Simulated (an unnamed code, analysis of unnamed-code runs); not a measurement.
# V_O-V_O (F2 centre) in SiO2 (P3_121), charge 0, part 2 of 2

How does the lattice of SiO2 (P3_121) respond to V_O-V_O (F2 centre) at charge 0, and which states lie at the filling edge? The model is a cell of 72 host atoms with 2 O taken out.

unnamed code; plane-wave PAW DFT, LDA; relaxation and single points of a defect supercell.

So far. Step 2 (Geometry, LDA): Among the atoms that came to bonding distance: Si36–Si11 2.39 Å (from 3.04).

## Step 3: Single point

Level of this step: plane-wave PAW DFT, LDA; single point of a neutral defect supercell on the structure relaxed with LDA (unnamed code).

This run also reports how far each state near the gap is spread, and the spin density at the nuclei.

Input file q0_M2.point/input.yaml:

```yaml
crystal:
  checkpoint: "../q0_M2.relax_smeared.run"
  host: checkpoint
basis:
  ecutwfc: 420
  xc_grid: 2
hamiltonian:
  xc: lda
kpoints:
  mp_grid: { grid: [1, 1, 1] }
magnetization:
  spin_polarized: true
  initial_magnetization: 2
  spin_locking: { lock_magnetization: hard }
scf:
  occupations: { method: fermi_dirac, width: 0.01 }
  max_iter: 60
output:
  forces: true
  eigenvalues: true
  charged_corrections:
    epsilon: [2.48, 2.48, 2.52]
    static_epsilon: [4.62, 4.62, 4.84]
    defect_position: [0.360272, 0.360272, 0.5]
  eigenstates: { localisation: true }
  populations: true
  efg: {}
  band_densities: [{ bands: [v1, v1] }, { bands: [c1, c1] }]
  write_density: true
  write_potential: true
  volumetric_format: npy
  elf: true
checkpoint:
  write: "../q0_M2.point.run"
  compress: false
  write_wavefunctions: false
  write_every: 100000
```

Command:

```sh
dft run input.yaml --threads 4 --pin off --max-ram 14131MiB --backend cpu --events-out ev --progress --plain --runs-dir out
```

Numbers of over 12 decimals in the logs are rounded to 6 here.

Log:

```text
[...]
crystal.checkpoint: the structure is that of <dir>, a `relax` run, at its step 9: its result, under lda at a charge of 0 e; 70 atoms read, 0 with a starting moment; no density is read with it (checkpoint.read); crystal.structure_sha256 for this input is
[...]
Crystal: 70 atoms, lattice volume = 881.028 Å³
Basis set: ecut = 420 eV, 17231 PW (Γ), exchange–correlation on 144×144×144 points (8 copies of the dense FFT grid, shifted against one another)
Bands: 257, of which v1, the nominal top of the filled ones, is band 186 counted from 1 (185 counted from 0)
Symmetry: 1 space group operations
[...]
k-points: 1
[...]
Starting moments: Σ|m| = 2 μB on 70 of 70 sites
[...]
SCF iter   1: F=—  HF=-40261.905832 eV  |F-HF|=—  |Δ(HF+E_count)|=         —  Δρ=6.15e-2 (↑5.95e-2 ↓6.15e-2)  dr2=1.16e2  dr2_m=3.63e-1  M=2.000 μB ∫|m|=2.073 μB  β_m=0.30  ethr=3.10e-3  ⟨swp⟩=7.0  Hψ=2298  notcnv=0  defer=48
[...]
SCF iter  11: F=-40226.184632 eV  HF=-40226.184632 eV  |F-HF|=1.47e-9  |Δ(HF+E_count)|=   2.06e-8  Δρ=6.67e-7 (↑6.67e-7 ↓6.50e-7)  dr2=1.33e-8  dr2_m=7.76e-11  M=2.000 μB ∫|m|=2.028 μB  ethr=2.69e-11  ⟨swp⟩=8.0  Hψ=2908  notcnv=0
SCF 1 converged in 11 iterations: F = -40226.184632 eV  dr2 = 1.33e-8
[...]
SCF converged after 11 iterations
[...]
Magnetization: 2.0000 μB (187.0000 up, 185.0000 down)
Absolute magnetization: 2.0312 μB (∫|ρ↑−ρ↓|, with the PAW one-centre terms)
[...]
Per-site moments (μB) at R_I (Å): [(0.000372345, 0.663367), (0.00087974, 0.662935), (-1.566471221987398e-6, 0.662606), [... 67 left out ...]
Free energy (F): -40226.184632 eV
[...]
Internal energy: -40226.184632 eV  (E = F + TS)
E sigma→0 (E₀):  -40226.184632 eV
Fermi energy:    5.941659 (↑ 7.281080, ↓ 4.117562) eV
[...]
--- Forces (eV/Å), atoms counted from 1 ---
  atom   1  Si     0.00021980     0.00123501    -0.00061074
  atom   2  Si    -0.00041709     0.00019515     0.00014234
  [... 3 atoms left out ...]
  atom   6  O      0.00089402     0.00047328     0.00071569
  [... 4 atoms left out ...]
  atom  11  Si     0.00425933     0.00102654    -0.00151740
  atom  12  O     -0.00081471     0.00069184     0.00012195
  [... 8 atoms left out ...]
  atom  21  O      0.00044549    -0.00057186     0.00062360
  [... 4 atoms left out ...]
  atom  26  Si    -0.00079113     0.00072313    -0.00016332
  [... 9 atoms left out ...]
  atom  36  Si    -0.00120007     0.00028056     0.00257856
  [... 5 atoms left out ...]
  atom  42  O     -0.00016707     0.00004263     0.00081133
  [... 8 atoms left out ...]
  atom  51  O      0.00075241    -0.00038650    -0.00126923
  [... 7 atoms left out ...]
  atom  59  O     -0.00085344    -0.00085280    -0.00104888
  [... 5 atoms left out ...]
  atom  65  O     -0.00007972    -0.00006617     0.00034542
  [... 5 atoms left out ...]
  max |Σ_I F_I| component: 7.18e-6 eV/Å
--- PAW observables at the nuclei: V_zz in 10²¹ V/m², potentials from the cell's mean, atoms counted from 1 ---
  [... 10 lines on atoms farther from the defect left out ...]
  atom   6  O  V_zz =    +9.194763   η = 0.2927   by run symmetry: allowed
            electrostatic potential = -619.010912 V   contact ρ = 2121.637671 e/Å³   contact ρ_s (e/Å³): all electrons +0.099110, valence +0.196314
  [... 8 lines on atoms farther from the defect left out ...]
  atom  11  Si V_zz =    -3.283738   η = 0.6349   by run symmetry: allowed
[...]
atom  12  O  V_zz =    +8.678335   η = 0.2486   by run symmetry: allowed
[...]
atom  21  O  V_zz =    +8.753147   η = 0.2541   by run symmetry: allowed
[...]
atom  26  Si V_zz =    +0.782608   η = 0.9436   by run symmetry: allowed
[...]
atom  36  Si V_zz =    -2.191520   η = 0.8707   by run symmetry: allowed
[...]
atom  42  O  V_zz =    +9.063347   η = 0.1286   by run symmetry: allowed
[...]
atom  51  O  V_zz =    +8.755306   η = 0.2135   by run symmetry: allowed
[...]
atom  59  O  V_zz =    +8.545173   η = 0.2871   by run symmetry: allowed
[...]
atom  65  O  V_zz =    +8.515214   η = 0.2608   by run symmetry: allowed
[...]
--- Band table (eV) ---
[...]
--- Löwdin populations: 70 sites ---
  site symbol       q [e]    m [muB]
     0     Si      2.2566     0.0022
     1     Si      2.2612     0.0067
  [... 3 atoms left out ...]
     5      O      6.7366     0.0580
  [... 4 atoms left out ...]
    10     Si      3.1486     0.7193
    11      O      6.7359     0.0472
  [... 8 atoms left out ...]
    20      O      6.7646     0.0027
  [... 4 atoms left out ...]
    25     Si      2.6600     0.6626
  [... 9 atoms left out ...]
    35     Si      2.6414     0.1045
  [... 5 atoms left out ...]
    41      O      6.7558     0.0020
  [... 8 atoms left out ...]
    50      O      6.7655     0.0011
  [... 7 atoms left out ...]
    58      O      6.7665     0.0023
  [... 5 atoms left out ...]
    64      O      6.7671     0.0017
  [... 5 atoms left out ...]
  spilling = 0.013932 (of n_electrons = 372.000000)
--- Band densities, each state counted as filled ---
  window                                       electrons  max residual (eV)  cut levels
  bands: [v1, v1]                    1.000000 + 1.000000             3.0e-4           0
  bands: [c1, c1]                    1.000000 + 1.000000             3.7e-4           0
```

It took 27 s on 4 threads of Arm Neoverse V1, shared host; peak memory 1.5 GiB.

The column dr2 measures how far the density is from self-consistency, as an energy; F and HF (Harris–Foulkes) agree once it is small.

From eigenstates.tsv, first k-point; energies on the run's zero. The participation number counts the atoms that a state is spread over, of 70; bands count from 0.

```tsv
spin	band	energy (eV)	occupation	participation	largest share on	share
down	179	2.108	1.00	32.9	O52	0.06
down	180	2.172	1.00	18.5	O56	0.10
down	181	2.196	1.00	26.8	O65	0.09
down	182	2.207	1.00	27.1	O38	0.08
down	183	2.267	1.00	28.2	O39	0.06
down	184	2.557	1.00	8.3	Si11	0.25
down	185	5.678	0.00	5.5	Si26	0.33
down	186	7.369	0.00	5.5	Si11	0.35
down	187	8.426	0.00	62.0	Si26	0.04
down	188	8.987	0.00	8.6	Si11	0.26
down	189	9.580	0.00	10.5	Si11	0.20
up	181	2.171	1.00	25.6	O70	0.09
up	182	2.195	1.00	26.1	O65	0.08
up	183	2.256	1.00	31.7	O66	0.05
up	184	2.320	1.00	19.1	Si11	0.14
up	185	4.409	1.00	5.6	Si26	0.35
up	186	6.205	1.00	4.8	Si11	0.39
up	187	8.357	0.00	64.6	O56	0.02
up	188	8.736	0.00	7.7	Si11	0.29
up	189	9.325	0.00	9.3	Si11	0.23
up	190	9.858	0.00	34.9	Si26	0.10
up	191	10.114	0.00	22.6	Si26	0.15
```

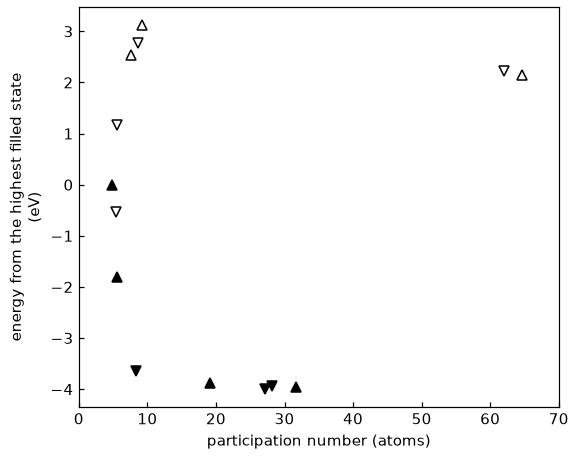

States next to the filling edge at the first k-point: energy against spread. Filled marks are occupied, open marks empty; triangles up and down are the spins.

Under LDA at the zone centre alone, the highest filled state is spin up, spread over 5 of 70 atoms, and the lowest empty one, 0.53 eV below it, is spin down, spread over 5 of 70 atoms.

Valence electrons by atom (Löwdin), nearest atoms first, with the excess over far atoms of the same element, which can also hold differences between inequivalent host sites (the log counts sites from 0):

```tsv
atom	distance from the centre (Å)	electrons	excess
Si11	0.79	3.149	0.897
O12	2.01	6.736	-0.029
O6	2.12	6.737	-0.028
Si36	2.75	2.641	0.390
Si26	2.95	2.660	0.409
O21	3.16	6.765	0.000
O51	3.20	6.766	0.001
O59	3.28	6.766	0.002
```

The largest moments in the atoms' spheres: Si26 0.09, Si11 0.09, O29 0.06, O16 0.06, O30 0.05, O6 0.05 μB.

Isotropic hyperfine couplings from the contact spin densities (Fermi contact term with core polarisation, no dipolar part), the largest:

```tsv
atom	isotope	distance from the centre (Å)	contact spin density (e/Å³)	A (MHz)
Si26	29Si	2.95	8.59	-565.6
Si11	29Si	0.79	5.43	-357.3
Si36	29Si	2.75	2.46	-162.2
O30	17O	3.58	0.955	-42.9
O16	17O	3.93	0.806	-36.2
O29	17O	3.91	0.679	-30.5
O12	17O	2.01	0.502	-22.6
O5	17O	3.90	0.379	-17.0
Si9	29Si	3.48	0.177	-11.7
Si63	29Si	4.75	0.147	-9.7
```

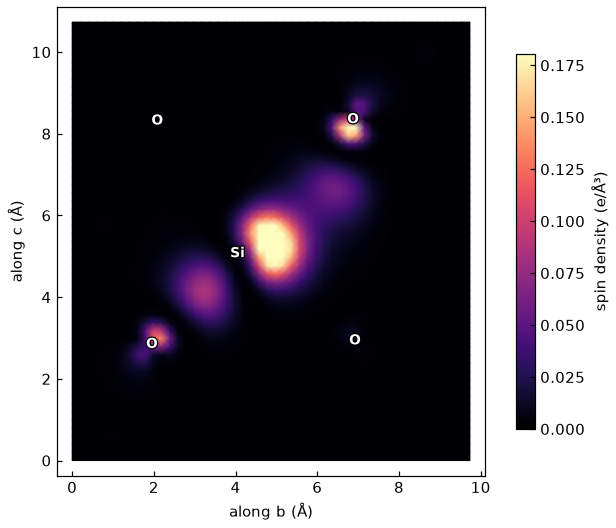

Spin density in the bc plane at fractional x = 0.360, through the centre, with atoms of O and Si within 0.45 Å of it.

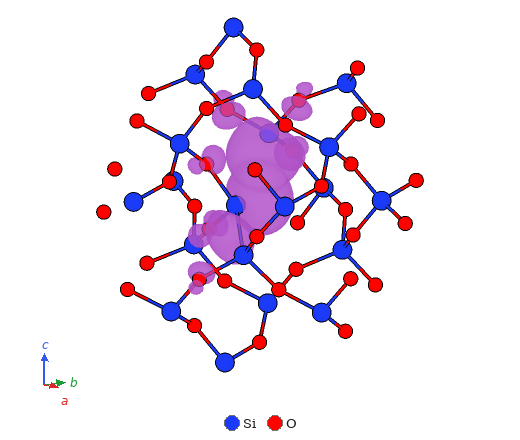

Surface of spin density = 0.028 e/Å³, which holds about 70 % of the integral of its size. Atoms within 5.5 Å of the centre are drawn. Bonds to atoms that aren't drawn are left out.

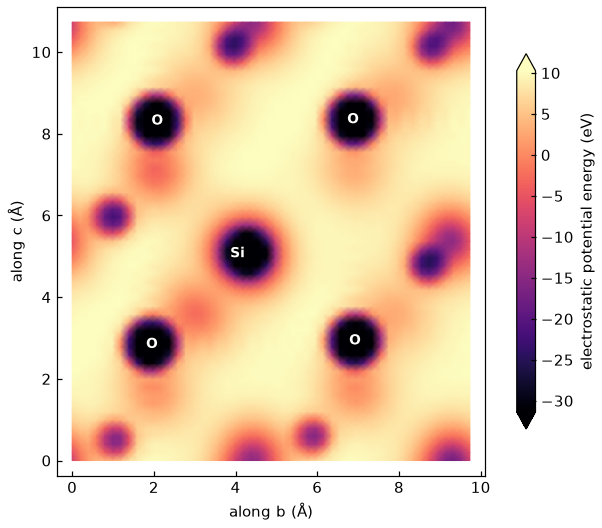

Electrostatic potential energy in the bc plane at fractional x = 0.360, through the centre, with atoms of O and Si within 0.45 Å of it. With pseudopotentials it is smooth inside the atoms' cores, unlike the true potential.

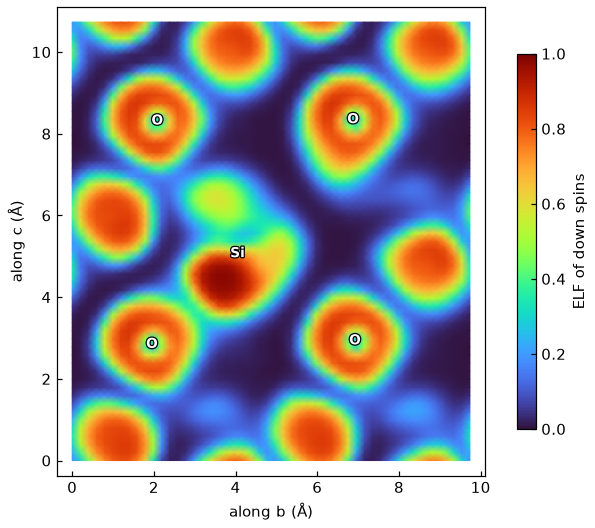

ELF of down spins in the bc plane at fractional x = 0.360, through the centre, with atoms of O and Si within 0.45 Å of it. It is the smooth field of the valence electrons, not physical close to the nuclei.

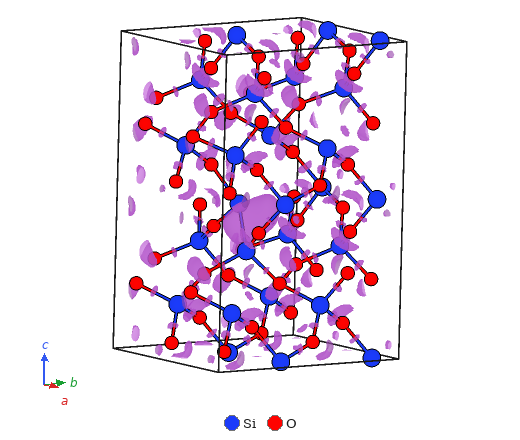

Surface of ELF of down spins = 0.85.

## Step 4: What came out

```
charge                                                                 : 0
total moment                                                           : 2.00 μB, locked in the input
energy over the lowest state of this charge, uncorrected               : 2.87 eV
energy gained in the first finished relaxation of this state as set up : 3.65 eV, from the randomly displaced start
largest displacement from the ideal sites                              : 0.50 Å
atoms nearest to the centre                                            : Si 0.79, O 2.01, O 2.12, Si 2.75, Si 2.95, O 3.16, O 3.20 Å
highest filled state at the first k-point                              : spin up, spread over 5 of 70 atoms
lowest empty state at the first k-point                                : 0.53 eV below it, spin down, spread over 5 of 70 atoms
largest contact hyperfine coupling                                     : -566 MHz (29Si, Si26)
```

**Reading.** At charge 0 the cell relaxes by 3.65 eV from its start (a figure that depends in part on that start) in its first finished relaxation; after the last one (LDA) atoms stand up to 0.50 Å from the ideal sites; at the first k-point the highest filled state is spread over 5 of 70 atoms and the lowest empty one lies 0.53 eV below it. Another run of this charge, with another spin or start, lies 2.87 eV lower under LDA at the zone centre alone, so this is not the ground state. The energy fell by 3.650 eV from the randomly displaced start; against the sites as typed, Si11 ends farthest off, by 0.50 Å, once the mean shift is taken out. Limits: sampling at the zone centre alone can move energies of charged and open-shell states by tenths of an eV or more in cells of this size; LDA makes the gap too small and tends to spread out bound carriers.

[Logs are printed without paths, hosts, clocks, repeated set-up lines and the standing remarks that a program may print on its own settings, such as how far it seeks lower states.]

[Hosts, paths, dates, database ids (printed as entryN), source tags and the programs' standing remarks are cut or masked in the printed files.]

[A defect's name tells the site on which it was built; relaxed atoms can leave that site.]

[For some hosts the program warned that the k-mesh of the response run may be too coarse for force constants and the static dielectric constant; such warnings are not shown here.]
